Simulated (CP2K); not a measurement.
**Inner-shell spectrum of N-methylacetamide**

Where do the core excitations of N-methylacetamide lie (C K edge), and which settings decide that?

Program: CP2K 2026.2. Level of theory: linear-response TDDFT with core-valence separation, all-electron GAPW. Results are calculated unless marked as measured.

### Step 1. The structure

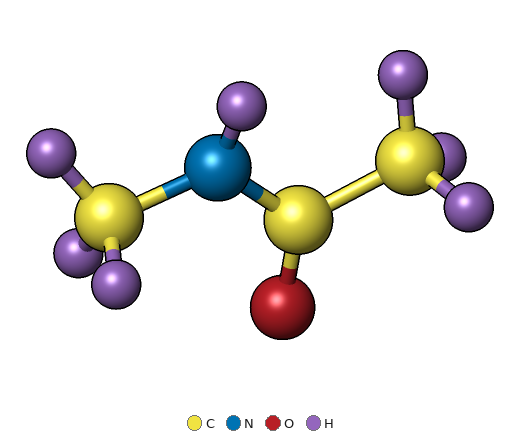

The starting structure, seen tilted (carbon yellow, nitrogen blue, oxygen red, hydrogen purple).

Bond lengths: C1–N2 1.441 Å, N2–C3 1.376 Å, C3–C4 1.505 Å, C3–O5 1.226 Å, C1–H6 1.093 Å, C1–H7 1.093 Å, C1–H8 1.092 Å, N2–H9 1.011 Å, C4–H10 1.093 Å, C4–H11 1.094 Å, C4–H12 1.094 Å. Angles: C1–N2–C3 120.8°, C1–N2–H9 118.2°, C3–N2–H9 118.7°, N2–C1–H6 110.4°, N2–C1–H7 108.6°, N2–C1–H8 108.6°, H6–C1–H7 109.5°, H6–C1–H8 110.0°, H7–C1–H8 109.8°, N2–C3–C4 114.1°, N2–C3–O5 123.8°, C4–C3–O5 122.1°, C3–C4–H10 109.1°, C3–C4–H11 111.6°.

### Step 2. Geometry

The start structure is a rough guess, built from the bonding pattern.

run.inp reads:

```
&GLOBAL
  PROJECT mol
  RUN_TYPE GEO_OPT
  PRINT_LEVEL LOW
  PREFERRED_DIAG_LIBRARY SCALAPACK
&END GLOBAL
&MOTION
  &GEO_OPT
    OPTIMIZER BFGS
    MAX_ITER 60
    MAX_FORCE 6.0E-4
    MAX_DR 6.0E-3
    RMS_DR 3.0E-3
  &END GEO_OPT
&END MOTION
&FORCE_EVAL
  &DFT
    BASIS_SET_FILE_NAME BASIS_MOLOPT_UZH
    POTENTIAL_FILE_NAME POTENTIAL_UZH
    CHARGE 0
    &MGRID
      CUTOFF 320
      REL_CUTOFF 40
    &END MGRID
    &SCF
      EPS_SCF 1.0E-6
      MAX_SCF 60
    &END SCF
    &XC
      &XC_FUNCTIONAL PBE
      &END XC_FUNCTIONAL
    &END XC
  &END DFT
  &SUBSYS
    &CELL
      ABC 13 13 13
      PERIODIC XYZ
    &END CELL
    &TOPOLOGY
      &CENTER_COORDINATES
      &END CENTER_COORDINATES
    &END TOPOLOGY
    &COORD
      C     1.876500    0.111300    0.201200
      N     0.543400   -0.369000   -0.061400
      C    -0.533100    0.488400   -0.036700
      C    -1.863400   -0.189700   -0.227500
      O    -0.438600    1.698600    0.137800
      H     2.041600    1.069400   -0.298800
      H     1.996000    0.238300    1.280400
      H     2.591200   -0.629000   -0.165500
      H     0.373900   -1.364200   -0.001200
      H    -2.380500   -0.240300    0.734200
      H    -1.746300   -1.202000   -0.624200
      H    -2.460700    0.388100   -0.938300
    &END COORD
    &KIND C
      BASIS_SET TZV2P-MOLOPT-PBE-GTH-q4
      POTENTIAL GTH-PBE-q4
    &END KIND
    &KIND N
      BASIS_SET TZV2P-MOLOPT-PBE-GTH-q5
      POTENTIAL GTH-PBE-q5
    &END KIND
    &KIND O
      BASIS_SET TZV2P-MOLOPT-PBE-GTH-q6
      POTENTIAL GTH-PBE-q6
    &END KIND
    &KIND H
      BASIS_SET TZV2P-MOLOPT-PBE-GTH-q1
      POTENTIAL GTH-PBE-q1
    &END KIND
  &END SUBSYS
&END FORCE_EVAL
```

Launch:

```bash
> OMP_NUM_THREADS=2 cp2k.psmp -i run.inp -o run.out
```

Numbers of over 12 decimals in the logs are rounded to 6 here.

Output:

```text
 [... set-up and first SCF ...]
    16 DIIS/Diag.  0.15E-06    1.1     0.00000012       -47.2175990574 -1.38E-12
  *** SCF run converged in    16 steps ***
  Electronic density on regular grids:        -30.0000000091       -0.0000000091
  Core density on regular grids:               29.9999999982       -0.0000000018
  Total charge density on r-space grids:       -0.0000000109
  Total charge density g-space grids:          -0.0000000109
  Overlap energy of the core charge distribution:               2.2193e-06
[...]
Total charge density on r-space grids:        0.0000000554
  Total charge density g-space grids:           0.0000000554
  Overlap energy of the core charge distribution:               1.94269e-06
  Self energy of the core charge distribution:               -116.228451
  Core Hamiltonian energy:                                     35.265336
  Hartree energy:                                              47.534159
  Exchange-correlation energy:                                -13.791153
  Total energy:                                               -47.220107
 ENERGY| Total FORCE_EVAL ( QS ) energy [hartree]            -47.220107
```

Wall time 5.1 min (2 threads of Arm Neoverse V2, shared host); peak memory 1.2 GiB.

The optimisation converged. Bond lengths (Å): C1–N2 1.455, N2–C3 1.372, C3–C4 1.519, C3–O5 1.236, C–H 1.096 to 1.101, N–H 1.013.

### Step 3. C K edge, PBEh(45%), aug-cc-pVDZ

One atom of each bonding pattern is excited: C1 (bonded to N and 3 H), C3 (bonded to C, N and O) and C4 (bonded to C and 3 H).

run.inp reads:

```
&GLOBAL
  PROJECT mol
  RUN_TYPE ENERGY
  PRINT_LEVEL LOW
  PREFERRED_DIAG_LIBRARY SCALAPACK
&END GLOBAL
&FORCE_EVAL
  &DFT
    BASIS_SET_FILE_NAME EMSL_BASIS_SETS
    POTENTIAL_FILE_NAME POTENTIAL
    AUTO_BASIS RI_XAS MEDIUM
    CHARGE 0
    &MGRID
      CUTOFF 300
      REL_CUTOFF 50
      NGRIDS 5
    &END MGRID
    &QS
      METHOD GAPW
    &END QS
    &POISSON
      PERIODIC NONE
      PSOLVER WAVELET
    &END POISSON
    &SCF
      SCF_GUESS ATOMIC
      EPS_SCF 1.0E-07
      MAX_SCF 60
    &END SCF
    &XC
      &XC_FUNCTIONAL
        &HYB_GGA_XC_PBEH
          _BETA 0.45
        &END HYB_GGA_XC_PBEH
      &END XC_FUNCTIONAL
      &HF
        FRACTION 0.45
        &MEMORY
          MAX_MEMORY 3600
        &END MEMORY
      &END HF
    &END XC
    &XAS_TDP
      &DONOR_STATES
        DEFINE_EXCITED BY_INDEX
        ATOM_LIST 1 3 4
        STATE_TYPES 1s 1s 1s
        N_SEARCH 5
        LOCALIZE
      &END DONOR_STATES
      TAMM_DANCOFF T
      N_EXCITED 30
      GRID C 150 200
      &KERNEL
        RI_REGION 3
        &XC_FUNCTIONAL
          &HYB_GGA_XC_PBEH
            _BETA 0.45
          &END HYB_GGA_XC_PBEH
        &END XC_FUNCTIONAL
        &EXACT_EXCHANGE
          FRACTION 0.45
        &END EXACT_EXCHANGE
      &END KERNEL
    &END XAS_TDP
    &LOCALIZE
    &END LOCALIZE
  &END DFT
  &SUBSYS
    &CELL
      ABC 14 14 14
      PERIODIC NONE
    &END CELL
    &TOPOLOGY
      &CENTER_COORDINATES
      &END CENTER_COORDINATES
    &END TOPOLOGY
    &COORD
      C     1.899389    0.053078    0.190531
      N     0.536249   -0.388949   -0.062597
      C    -0.523877    0.479541   -0.000900
      C    -1.896428   -0.142018   -0.196906
      O    -0.365353    1.687635    0.208398
      H     2.054539    1.028217   -0.286119
      H     2.101861    0.166738    1.266480
      H     2.600903   -0.675501   -0.231548
      H     0.354085   -1.378075   -0.184849
      H    -2.429274   -0.132887    0.763720
      H    -1.862438   -1.174357   -0.569115
      H    -2.469654    0.476578   -0.897095
    &END COORD
    &KIND C
      BASIS_SET aug-cc-pVDZ
      POTENTIAL ALL
    &END KIND
    &KIND N
      BASIS_SET aug-cc-pVDZ
      POTENTIAL ALL
    &END KIND
    &KIND O
      BASIS_SET aug-cc-pVDZ
      POTENTIAL ALL
    &END KIND
    &KIND H
      BASIS_SET aug-cc-pVDZ
      POTENTIAL ALL
    &END KIND
  &END SUBSYS
&END FORCE_EVAL
```

Output:

```text
[banner, memory and clock lines left out]
 [... set-up lines ...]
 [... banner ...]
 TOTAL NUMBERS AND MAXIMUM NUMBERS
  Total number of            - Atomic kinds:                                   4
                             - Atoms:                                         12
                             - Shell sets:                                    75
                             - Shells:                                        80
                             - Primitive Cartesian functions:                134
                             - Cartesian basis functions:                    188
                             - Spherical basis functions:                    178
  Maximum angular momentum of the orbital basis functions:                     2
 SCF PARAMETERS         Density guess:                                    ATOMIC
                        max_scf:                                              60
                        max_scf_history:                                       0
                        max_diis:                                              4
                        eps_scf:                                        1.00E-07
                        eps_scf_history:                                0.00E+00
                        eps_diis:                                       1.00E-01
                        eps_eigval:                                     1.00E-05
                        level_shift [a.u.]:                             0.000000
                        Mixing method:                           DIRECT_P_MIXING
                        No outer SCF
 Extrapolation method: initial_guess
 Number of electrons:                                                         40
 Number of occupied orbitals:                                                 20
 Number of molecular orbitals:                                                20
 Number of orbital functions:                                                178
 Number of independent orbital functions:                                    178
 SCF WAVEFUNCTION OPTIMIZATION
  Step     Update method      Time    Convergence         Total energy    Change
     1 P_Mix/Diag. 0.40E+00   12.2     0.51874817      -249.4905010101 -2.49E+02
     2 P_Mix/Diag. 0.40E+00    3.0     0.31996345      -248.8229183712  6.68E-01
     3 P_Mix/Diag. 0.40E+00    3.0     0.19555815      -248.5384290768  2.84E-01
     4 P_Mix/Diag. 0.40E+00    3.0     0.11958664      -248.4128308775  1.26E-01
     5 P_Mix/Diag. 0.40E+00    2.9     0.07307043      -248.3542677887  5.86E-02
     6 DIIS/Diag.  0.45E-02    2.9     0.05043739      -248.3253595604  2.89E-02
     7 DIIS/Diag.  0.15E-02    3.0     0.00018116      -248.2912702538  3.41E-02
     8 DIIS/Diag.  0.15E-02    3.0     0.00247366      -248.2912711607 -9.07E-07
     9 DIIS/Diag.  0.17E-02    3.0     0.00064474      -248.2912747204 -3.56E-06
    10 DIIS/Diag.  0.30E-03    3.0     0.00015887      -248.2912758598 -1.14E-06
    11 DIIS/Diag.  0.89E-04    3.1     0.00004525      -248.2912759251 -6.54E-08
    12 DIIS/Diag.  0.27E-04    3.1     0.00001133      -248.2912759305 -5.33E-09
    13 DIIS/Diag.  0.92E-05    3.0     0.00000520      -248.2912759310 -5.32E-10
    14 DIIS/Diag.  0.60E-05    3.1     0.00000372      -248.2912759311 -8.68E-11
    15 DIIS/Diag.  0.42E-05    3.1     0.00000147      -248.2912759311 -1.19E-11
    16 DIIS/Diag.  0.55E-06    3.1     0.00000024      -248.2912759311 -6.39E-12
    17 DIIS/Diag.  0.33E-06    3.1     0.00000012      -248.2912759311 -2.84E-13
    18 DIIS/Diag.  0.43E-07    3.1     8.3404E-09      -248.2912759311 -8.53E-14
  *** SCF run converged in    18 steps ***
  Electronic density on regular grids:        -30.6445527202        9.3554472798
  Core density on regular grids:               40.0000000000       -0.0000000000
  Hard and soft densities (Lebedev):         -197.8021508057     -188.4467031733
  Total Rho_soft + Rho1_hard - Rho1_soft      -40.0000003525
  Total charge density (r-space):              -0.0000003525
  Total Rho_soft + Rho0_soft (g-space):        -0.0000004211
  Overlap energy of the core charge distribution:               5.75067e-06
  Self energy of the core charge distribution:               -217.921255
  Core Hamiltonian energy:                                    -32.391615
  Hartree energy:                                              77.062935
  Exchange-correlation energy:                                 -8.381654
  Hartree-Fock Exchange energy:                               -14.782702
  GAPW| Exc from hard and soft atomic rho1:                   -10.950627
  GAPW| local Eh = 1 center integrals:                        -40.926364
  Total energy:                                              -248.291276
  !===========================================================================!
  !                              XAS TDP                                      !
  !    Starting TDDFPT driven X-rays absorption spectroscopy calculations     !
  !===========================================================================!
  # Create and initialize the XAS_TDP environment
 LOCALIZE| The spread relative to a set of orbitals is computed
 LOCALIZE| Orbitals to be localized: Those with index between          1 and        5
 LOCALIZE| Spread defined by the Berry phase operator
 LOCALIZE| Optimal unitary transformation generated by Jacobi algorithm
  XAS_TDP| Reference calculation: Restricted Closed-Shell Kohn-Sham
  XAS_TDP| Tamm-Dancoff Approximation (TDA): On
  XAS_TDP| Transition Dipole Representation: VELOCITY
  XAS_TDP| EPS_PGF_XAS: 1.0E-05 (= EPS_PGF_ORB)
  XAS_TDP| EPS_FILTER: 1.0E-10
  XAS_TDP| Radial Grid(s) Info: Kind,  na,  nr
                                   C, 150, 200
  XAS_TDP| RI Region's Radius:  3.00 Ang
  XAS_TDP| XC Kernel Functional(s) used for the kernel:
 [... set-up lines ...]
  XAS_TDP| Exact Exchange Kernel: Yes
  EXACT_EXCHANGE| Scale: 0.450
  EXACT_EXCHANGE| Potential : Coulomb
  EXACT_EXCHANGE| EPS_SCREENING: 1.0E-08
  XAS_TDP| Overlap matrix occupation:  1.00
  # Localizing core orbitals for better identification
    Spread Functional     sum_in -w_i ln(|z_in|^2)    sum_in w_i(1-|z_in|^2)
                          sum_in w_i(1-|z_in|^2)/n
    Initial Spread (Berry) :                 0.4197064582        0.4193592247
                                             0.0838718449
    Localization by iterative Jacobi rotation
    Localization  for spin   1 converged in      2 iterations
    Spread Functional     sum_in -w_i ln(|z_in|^2)    sum_in w_i(1-|z_in|^2)
                          sum_in w_i(1-|z_in|^2)/n
    Total Spread (Berry) :                   0.4196587304        0.4193115852
                                             0.0838623170
  # Diagonalize localized MOs wrt the KS matrix in the subspace of each excited
    atom for better donor state identification.
  # Assign the relevant subset of the    5  lowest energy MOs to excited atoms
                    Associated    Associated        Distance to   MO spread (Ang^2)
  Spin  MO index    atom index     atom kind    MO center (Ang)   -w_i ln(|z_ij|^2)
     1         3             3             C          8.243E-05           2.755E-02
     1         4             1             C          7.632E-05           2.756E-02
     1         5             4             C          8.009E-06           2.757E-02
  # Integrating the xc kernel on the atomic grids ...
      Excited atom, natoms in RI_REGION:
                 1                    8
                 3                   11
                 4                    8
  # Computing the RI 3-center Coulomb integrals ...
  # Computing the RI 3-center Exchange integrals for batch    1(/   2) of 2 atoms of kind: C
  # Start of calculations for donor state of type 1s for atom   3 of kind C
    The following localized MO(s) have been associated with the donor state(s)
    based on the overlap with the components of a minimal STO basis:
                                             Spin   MO index     overlap(sum)
                                                1          3          0.99821
    The next best overlap for spin 1 is 0.00000 for MO with index    1
    Mulliken population analysis retricted to the associated MO(s) yields:
                                                  Spin  MO index     charge
                                                     1         3      0.999
    Calculations done:
    First singlet XAS excitation energy (eV):                283.323853
  # Start of calculations for donor state of type 1s for atom   4 of kind C
    The following localized MO(s) have been associated with the donor state(s)
    based on the overlap with the components of a minimal STO basis:
                                             Spin   MO index     overlap(sum)
                                                1          5          0.99146
    The next best overlap for spin 1 is 0.00000 for MO with index    1
    Mulliken population analysis retricted to the associated MO(s) yields:
                                                  Spin  MO index     charge
                                                     1         5      0.991
    Calculations done:
    First singlet XAS excitation energy (eV):                283.775686
  # Computing the RI 3-center Exchange integrals for batch    2(/   2) of 1 atoms of kind: C
  # Start of calculations for donor state of type 1s for atom   1 of kind C
    The following localized MO(s) have been associated with the donor state(s)
    based on the overlap with the components of a minimal STO basis:
                                             Spin   MO index     overlap(sum)
                                                1          4          0.99483
    The next best overlap for spin 1 is 0.00000 for MO with index    1
    Mulliken population analysis retricted to the associated MO(s) yields:
                                                  Spin  MO index     charge
                                                     1         4      0.995
    Calculations done:
    First singlet XAS excitation energy (eV):                284.407038
  !===========================================================================!
  !     End of TDDFPT driven X-rays absorption spectroscopy calculations      !
  !===========================================================================!
 ENERGY| Total FORCE_EVAL ( QS ) energy [hartree]           -248.291276
```

Elapsed: 76 s, on 2 threads; peak memory 2 GiB; 2.2 min of CPU time.

178 basis functions. The leading line of an atom is its first one with 35 % of the strongest within 2.5 eV of its lowest line over the strength cut. The first lines with a strength over 0.0015, states within 0.01 eV together:

```
                     atom  energy (eV)  states  strength, one atom
 C1 (bonded to N and 3 H)       284.41       1              0.0106
                                285.14       1              0.0077
                                285.38       1              0.0123
                                285.56       1              0.0115
                                285.80       1              0.0102
                                286.25       1              0.0093
                                286.54       1              0.0059
C3 (bonded to C, N and O)       283.32       1              0.0746
                                287.79       1              0.0016
                                288.46       1              0.0067
                                289.17       1              0.0040
                                289.26       1              0.0027
                                290.08       1              0.0026
                                290.15       1              0.0020
 C4 (bonded to C and 3 H)       283.78       1              0.0071
                                283.89       1              0.0047
                                284.60       1              0.0174
                                285.10       1              0.0077
                                285.21       1              0.0102
                                285.66       1              0.0022
                                285.97       1              0.0035
```

On this uncorrected scale the thresholds (GW2X ionisation energy less its shift, from the run below) lie at C1 286.7, C3 288.8 and C4 286.1 eV; lines above them are discretised continuum.

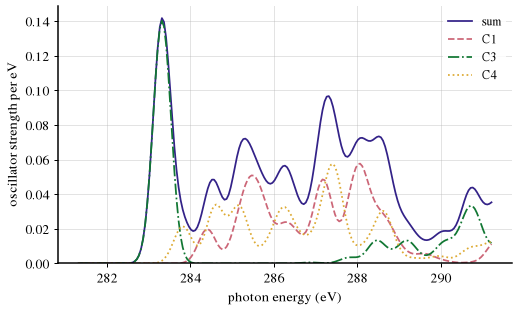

The C K spectrum of all atoms, Gaussian full width 0.5 eV.

(Part 1 of 3 ends here.)

[Banner, clock and machine lines of the logs are left out without a mark of their own.]

[Logs are printed without paths, hosts, clocks, repeated set-up lines and the standing remarks that a program may print on its own settings, such as how far it seeks lower states.]

[Hosts, paths, dates, database ids (printed as entryN), source tags and the programs' standing remarks are cut or masked in the printed files.]
